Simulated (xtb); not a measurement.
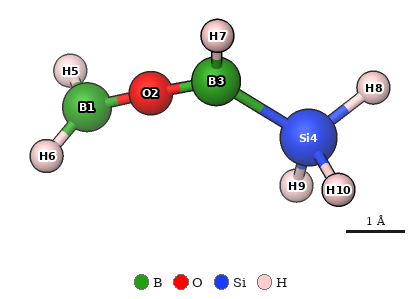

Fig. 1: The input geometry (ball-and-stick view, seen at a tilt; atoms are numbered from 1 in the order of the input). Bond lengths as drawn: B–H 1.18 to 1.19 Å, B–O 1.30 Å, B–Si 1.98 Å and H–Si 1.47 Å.

**B2SiH6O: molecular dynamics (part 1 of 2)**

B2SiH6O, computed with GFN1-xTB, GBSA solvent acetonitrile (xtb 6.7.1).

The geometry was optimised with GFN2-xTB.

## The program's output
```
* xtb version 6.7.1
   ID    Z sym.   atoms
    1    5 B      1, 3
    2    8 O      2
    3   14 Si     4
    4    1 H      5-10

           -------------------------------------------------
          |                Calculation Setup                |
           -------------------------------------------------

          program call               : xtb geo.gen --md --gfn 1 -c 0 --gbsa acetonitrile --input xtb.inp
          coordinate file            : geo.gen
          omp threads                :                     1

           -------------------------------------------------
          |                 G F N 1 - x T B                 |
           -------------------------------------------------

      * Hamiltonian:
        H0-scaling (s, p, d)           1.850000    2.250000    2.000000
        zeta-weighting                 0.000000
      * Dispersion:
        s8                             2.400000
        a1                             0.630000
        a2                             5.000000
        s9                             0.000000
      * Repulsion:
        kExp                           1.500000
        rExp                           1.000000
      * Coulomb:
        alpha                          2.000000
        third order                    atomic
        anisotropic                    false
      * Halogen bond correction:
        rad-scale                      1.300000
        damping                        0.440000

      * Solvation model:               GBSA
        Solvent                        acetonitrile
        Parameter file                 internal GFN1-xTB/GBSA
        Dielectric constant                3.7500E+01
        Reference state                gsolv [1 M gas/solution]
        Free energy shift                  4.2202E-03 Eh       2.6482E+00 kcal/mol
        Temperature                        4.0000E+02 K
        Density                            7.8600E-01 kg/L
        Solvent mass                       4.1050E+01 g/mol
        Interaction kernel             Still
        Born radius scaling (c1)           1.4775E+00
        Born radii integrator          GBOBC
        Born offset                        1.6583E-02 a0       3.1337E-02 AA
        H-bond correction              true
        Ion screening                  false
        Surface tension                    1.0000E-05 Eh       1.5569E+01 dyn/cm
        Grid points                               230 per atom

          ...................................................
          :                      SETUP                      :
          :.................................................:
          :  # basis functions                  34          :
          :  # atomic orbitals                  33          :
          :  # shells                           21          :
          :  # electrons                        22          :
          :  # halogen bonds                     0          :
          :  max. iterations                   250          :
          :  Hamiltonian                  GFN1-xTB          :
          :  restarted?                      false          :
          :  GBSA solvation                   true          :
          :  PC potential                    false          :
          :  electronic temp.          300.0000000     K    :
          :  accuracy                    1.0000000          :
          :  -> integral cutoff          0.2500000E+02      :
          :  -> integral neglect         0.1000000E-07      :
          :  -> SCF convergence          0.1000000E-05 Eh   :
          :  -> wf. convergence          0.2000000E-04 e    :
          :  Broyden damping             0.4000000          :
          :  net charge                          0          :
          :  unpaired electrons                  0          :
          ...................................................

 iter      E             dE          RMSdq      gap      omega  full diag
   1    -12.7248699 -0.127249E+02  0.740E+00    4.00       0.0  T
   2    -12.7536335 -0.287636E-01  0.427E+00    3.75       1.0  T
   3    -12.7547688 -0.113534E-02  0.130E+00    3.55       1.0  T
   4    -12.7609222 -0.615344E-02  0.360E-01    3.61       1.0  T
   5    -12.7612612 -0.339009E-03  0.165E-01    3.62       1.0  T
   6    -12.7614090 -0.147771E-03  0.275E-02    3.62       1.2  T
   7    -12.7614127 -0.367499E-05  0.189E-03    3.62      16.7  T
   8    -12.7614127 -0.212180E-08  0.121E-03    3.62      26.2  T
   9    -12.7614127  0.552624E-08  0.161E-03    3.62      19.7  T
  10    -12.7614127 -0.136256E-07  0.743E-05    3.62     425.6  T
  11    -12.7614127 -0.269580E-10  0.243E-05    3.62    1303.1  T

   *** convergence criteria satisfied after 11 iterations ***

         #    Occupation            Energy/Eh            Energy/eV
      -------------------------------------------------------------
         1        2.0000           -0.8252459             -22.4561
       ...           ...                  ...                  ...
         5        2.0000           -0.6094298             -16.5834
         6        2.0000           -0.5352974             -14.5662
         7        2.0000           -0.5064888             -13.7823
         8        2.0000           -0.4751151             -12.9285
         9        2.0000           -0.4738026             -12.8928
        10        2.0000           -0.4462556             -12.1432
        11        2.0000           -0.4165576             -11.3351 (HOMO)
        12                         -0.2835409              -7.7155 (LUMO)
        13                         -0.2286961              -6.2231
        14                         -0.1953474              -5.3157
        15                         -0.1740847              -4.7371
        16                         -0.1714546              -4.6655
       ...                                ...                  ...
        33                          1.3545836              36.8601
      -------------------------------------------------------------
                  HL-Gap            0.1330167 Eh            3.6196 eV
             Fermi-level           -0.3500493 Eh           -9.5253 eV

 SCC (total)                   0 d,  0 h,  0 min,  0.006 sec
 SCC setup                      ...        0 min,  0.000 sec (  3.836%)
 Dispersion                     ...        0 min,  0.000 sec (  0.376%)
 classical contributions        ...        0 min,  0.000 sec (  0.130%)
 integral evaluation            ...        0 min,  0.001 sec ( 21.347%)
 iterations                     ...        0 min,  0.002 sec ( 36.201%)
 molecular gradient             ...        0 min,  0.002 sec ( 36.682%)
 printout                       ...        0 min,  0.000 sec (  1.187%)

         :::::::::::::::::::::::::::::::::::::::::::::::::::::
         ::                     SUMMARY                     ::
         :::::::::::::::::::::::::::::::::::::::::::::::::::::
         :: total energy             -12.624776877771 Eh    ::
         :: w/o Gsasa/hb/shift       -12.621892323423 Eh    ::
         :: gradient norm              0.056374337362 Eh/a0 ::
         :: HOMO-LUMO gap              3.619567530825 eV    ::
         ::.................................................::
         :: SCC energy               -12.761412694026 Eh    ::
         :: -> electrostatic           0.026441202956 Eh    ::
         :: -> Gsolv                  -0.003685936516 Eh    ::
         ::    -> Gelec               -0.000801382168 Eh    ::
         ::    -> Gsasa               -0.007084203017 Eh    ::
         ::    -> Ghb                 -0.000020538593 Eh    ::
         ::    -> Gshift               0.004220187262 Eh    ::
         :: repulsion energy           0.139263230021 Eh    ::
         :: dispersion energy         -0.002627413766 Eh    ::
         :: halogen bond corr.         0.000000000000 Eh    ::
         :: add. restraining           0.000000000000 Eh    ::
         :: total charge               0.000000000000 e     ::
         :::::::::::::::::::::::::::::::::::::::::::::::::::::

           -------------------------------------------------
          |                Property Printout                |
           -------------------------------------------------

    * Orbital Energies and Occupations

         #    Occupation            Energy/Eh            Energy/eV
      -------------------------------------------------------------
         1        2.0000           -0.8252459             -22.4561
         2        2.0000           -0.6943983             -18.8955
         3        2.0000           -0.6427602             -17.4904
         4        2.0000           -0.6140504             -16.7092
         5        2.0000           -0.6094298             -16.5834
         6        2.0000           -0.5352974             -14.5662
         7        2.0000           -0.5064888             -13.7823
         8        2.0000           -0.4751151             -12.9285
         9        2.0000           -0.4738026             -12.8928
        10        2.0000           -0.4462556             -12.1432
        11        2.0000           -0.4165576             -11.3351 (HOMO)
        12                         -0.2835409              -7.7155 (LUMO)
        13                         -0.2286961              -6.2231
        14                         -0.1953474              -5.3157
        15                         -0.1740847              -4.7371
        16                         -0.1714546              -4.6655
        17                         -0.1074868              -2.9249
        18                         -0.0808391              -2.1997
        19                         -0.0680482              -1.8517
        20                         -0.0662291              -1.8022
        21                         -0.0621479              -1.6911
        22                         -0.0577413              -1.5712
       ...                                ...                  ...
        33                          1.3545836              36.8601
      -------------------------------------------------------------
                  HL-Gap            0.1330167 Eh            3.6196 eV
             Fermi-level           -0.3500493 Eh           -9.5253 eV

  Mulliken/CM5 charges         n(s)   n(p)   n(d)
     1      0.36910  0.12564   0.898  1.733  0.000
     2     -0.37656 -0.33320   1.623  4.753  0.000
     3      0.30835  0.14146   0.927  1.765  0.000
     4      0.16847 -0.05713   1.352  2.049  0.430
     5     -0.08212  0.03080   1.082  0.000  0.000
     6     -0.08211  0.03085   1.082  0.000  0.000
     7     -0.07447  0.04019   1.074  0.000  0.000
     8     -0.07621  0.00766   1.076  0.000  0.000
     9     -0.07842  0.00599   1.078  0.000  0.000
    10     -0.07604  0.00776   1.076  0.000  0.000

Wiberg/Mayer (AO) data.
largest (>0.10) Wiberg bond orders for each atom

 ---------------------------------------------------------------------------
     #   Z sym  total        # sym  WBO       # sym  WBO       # sym  WBO
 ---------------------------------------------------------------------------
     1   5      3.227 --     2      1.222     6      0.937     5      0.937
     2   8      2.508 --     1      1.222     3      1.211
     3   5      3.236 --     2      1.211     4      0.953     7      0.887
     4  14      3.929 --     3      0.953     9      0.934     8      0.934
                            10      0.933
     5   1      1.001 --     1      0.937
     6   1      1.002 --     1      0.937
     7   1      0.997 --     3      0.887
     8   1      0.988 --     4      0.934
     9   1      0.987 --     4      0.934
    10   1      0.989 --     4      0.933
 ---------------------------------------------------------------------------

Topologies differ in total number of bonds
Writing topology from bond orders to xtbtopo.mol

 dipole moment from electron density (au)
     X       Y       Z
   0.0774   0.3043  -0.5019  total (Debye):    1.505

           -------------------------------------------------
          | TOTAL ENERGY              -12.624776877771 Eh   |
          | GRADIENT NORM               0.056374337362 Eh/α |
          | HOMO-LUMO GAP               3.619567530825 eV   |
           -------------------------------------------------
           -------------------------------------------------
          |               Molecular Dynamics                |
           -------------------------------------------------
 trajectories on xtb.trj or xtb.trj.<n>

 MD time /ps        :    0.20
 dt /fs             :    2.00
 SCC accuracy       :    2.00
 temperature /K     :  400.00
 max steps          :   100
 block length (av.) :  2500
 dumpstep(trj) /fs  :   10.00     5
 dumpstep(coords)/fs: 1000.00   500
 H atoms mass (amu) :     4
 # deg. of freedom  :    24
 SHAKE on. # bonds  :           6  all: F
 Berendsen THERMOSTAT on
         time (ps)    <Epot>      Ekin   <T>   T     Etot
      0    0.00      0.00000   0.0426    0.    0.   -12.58221
 average properties
 Epot               :  -12.489378479881108
 Epot (accurate SCC):  -12.614645807508040
 Ekin               :   1.6003737569916462E-002
 Etot               :  -12.473374742311190
 T                  :   421.13211595054366
 normal exit of md()

------------------------------------------------------------------------
------------------------------------------------------------------------
 total:
 *  cpu-time:     0 d,  0 h,  0 min,  0.483 sec
 * ratio c/w:     1.000 speedup
 SCF:
 *  cpu-time:     0 d,  0 h,  0 min,  0.006 sec
 * ratio c/w:     1.000 speedup
 MD:
 *  cpu-time:     0 d,  0 h,  0 min,  0.472 sec
 * ratio c/w:     1.000 speedup
```
